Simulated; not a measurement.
System: CH₅AlClIn.

```yaml
atoms:
  - { symbol: C, position_ang: [1.3951, 0.4172, -0.1471] }
  - { symbol: Al, position_ang: [2.0787, -1.0573, 0.9250] }
  - { symbol: Cl, position_ang: [0.6765, -2.6731, 1.5389] }
  - { symbol: In, position_ang: [3.4493, -3.0099, 2.4649] }
  - { symbol: H, position_ang: [0.9807, 0.0533, -1.1011] }
  - { symbol: H, position_ang: [0.5913, 0.9524, 0.3836] }
  - { symbol: H, position_ang: [2.1874, 1.1464, -0.3809] }
  - { symbol: H, position_ang: [3.3223, -2.0483, 0.3930] }
  - { symbol: H, position_ang: [2.7938, -0.8183, 2.4226] }
```

Geometry: PBE0-D3(BJ)/def2-SVP; core potentials replace the inner electrons of In.

Level of theory: isolated molecule in a Gaussian basis; Kohn-Sham density functional theory, functional PBE0.

> What can the converged electron density and electron localisation function tell about the bonding?

C–Al (1.95 Å): the density is about 0.72 e/Å³ at the midpoint; the ELF peaks at about 0.95 between the atoms, as expected for a polar covalent bond.
Al–Cl (2.23 Å): ρ is about 0.58 e/Å³ halfway; the ELF peaks at about 0.85 in the valence shell of Cl, 0.9 Å from its nucleus, and is about 0.80 at the midpoint.
Al–In (2.84 Å): the density is about 0.19 e/Å³ at the midpoint; the ELF is about 0.15 at the midpoint.
In–Cl (2.94 Å): the density is about 0.18 e/Å³ at the midpoint; the ELF peaks at about 0.85 in the valence shell of Cl, 0.8 Å from its nucleus, and drops to about 0.10 between the two atoms.

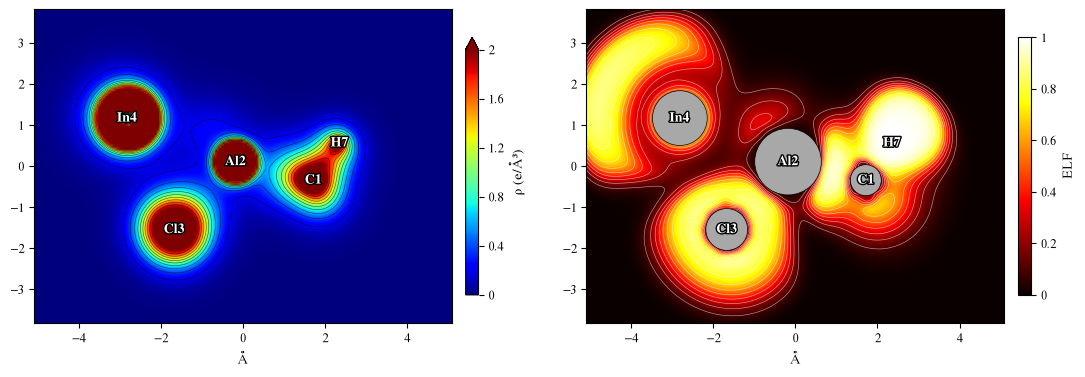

Computed electron density and electron localisation function on the plane of atoms Al2, Cl3 and In4, in this order. Grey discs cover the atomic cores in the ELF map. 

The run behind this (9 atoms in its input) needed 11 s of wall time on 2 threads of Arm Neoverse V2. The command was `dft run input.yaml --threads 2 --pin off --max-ram 4350MiB --events-out events.jsonl --progress --plain --runs-dir runs`. The host was shared with other jobs. The program was a development build.
